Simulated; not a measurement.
## Electronic structure of H$_{2}$O$_{2}$PSi (doublet) in real space

Input

```
crystal:
  periodic: [false, false, false]
  atoms:
    - {symbol: O, position_ang: [0.123035, -0.216238, -2.491066]}
    - {symbol: O, position_ang: [-2.093683, -1.005020, -2.550952]}
    - {symbol: P, position_ang: [-0.878992, -0.818412, -3.720006]}
    - {symbol: Si, position_ang: [-1.091732, -0.402691, -1.321217]}
    - {symbol: H, position_ang: [-1.562992, 0.877227, -0.735231]}
    - {symbol: H, position_ang: [-0.765646, -1.398880, -0.270061]}
basis:
  gaussian: {orbitals: def2-TZVPD}
magnetization: {spin_polarized: true, initial_magnetization: 1}
hamiltonian: {xc: pbe0}
output: {forces: true, orbitals: {seedname: orbitals}}
```

Run with:

```sh
dft run input.yaml --threads 1 --pin off --max-ram 2610MiB --events-out events.jsonl --progress --plain --runs-dir runs
```

Geometry: PBE0-D3(BJ)/def2-SVP.

Theory: isolated molecule in a Gaussian basis; Kohn-Sham density functional theory, functional PBE0.

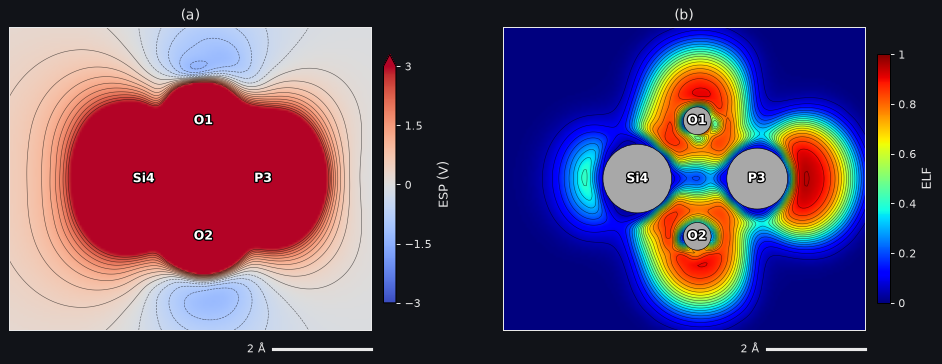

Figure 1. (a) electrostatic potential; (b) electron localisation function on the plane of atoms P3, O2 and Si4. Grey discs cover the atomic cores in the ELF map.

What do the fields say about this system?

The plane passes through O, P and Si nuclei.
P–O (1.70 Å): the ELF peaks at about 0.85 between the atoms: a polar covalent bond.
Si–O (1.70 Å): the ELF peaks at about 0.85 between the atoms; a shared but strongly polarised pair.
Si–P (2.44 Å): the ELF is about 0.20 at the midpoint.
The ELF also peaks beside O2, P3 and O1, away from the bonds: non-bonding electrons, paired or unpaired.
In this plane, outside the dense part of the molecule, the potential is most negative (−1.4 V) near O1 and O2.

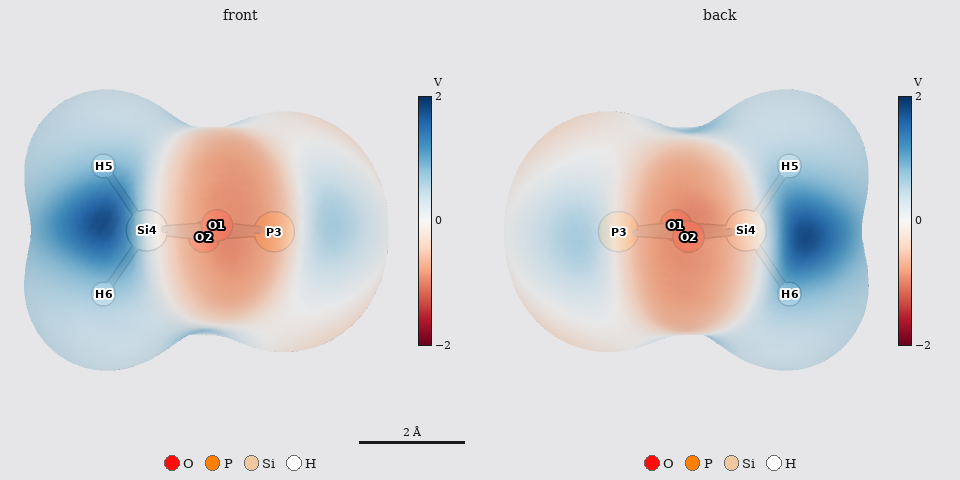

Figure 2. The molecular electrostatic potential painted on the density surface at 0.001 e/bohr³, seen from the front and from behind; the colour scale runs from red (negative) to blue (positive).

Describe the electrostatic potential map.

The most negative region (about −0.9 V) lies over O1 and O2, the most positive (about +1.8 V) over Si4.

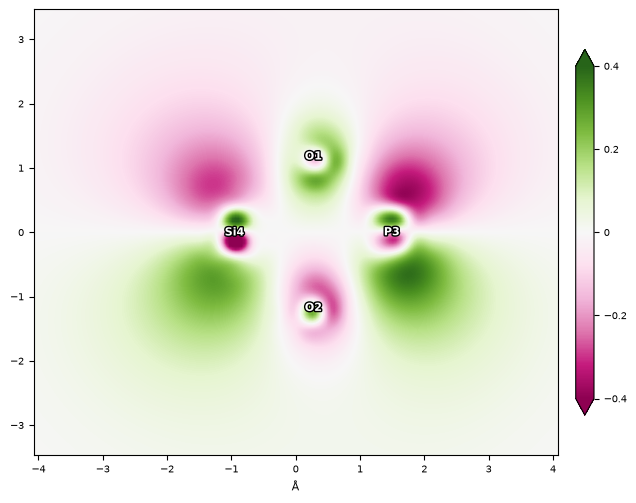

Figure 3. One frontier orbital on the plane of atoms P3, O2 and Si4 (values in Å⁻³ᐟ²; the overall sign is arbitrary).

Which orbital is it: HOMO (α) or LUMO (α)?

The LUMO (α), at −1.48 eV. It lies mainly on P3 (about 40 %), Si4 (about 40 %), O2 (about 5 %) and O1 (about 5 %); π-bonding across P3–Si4.

The run behind this (6 atoms in its input) took 27 s (wall time) on one thread of AMD EPYC (Zen 3). The host was shared, so the time is rough. The program was a development build.
